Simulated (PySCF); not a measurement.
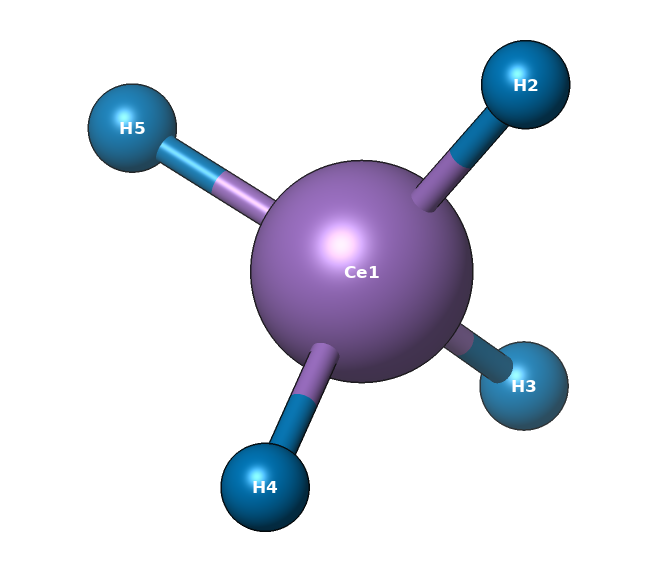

Numbered structure. The species is neutral and a spin singlet. Computed geometry: PBE0/def2-TZVP with core potentials optimisation.

Which atoms are bonded, and how long are the bonds?

| bond | length (Å) |
| --- | --- |
| Ce1–H2 | 1.973 |
| Ce1–H3 | 1.973 |
| Ce1–H4 | 1.973 |
| Ce1–H5 | 1.973 |

The search tried a few shapes and spins; others may lie lower.

Time and hardware: the run behind this (5 atoms in its input) took 16 s (wall time) on 4 threads (processor not recorded).
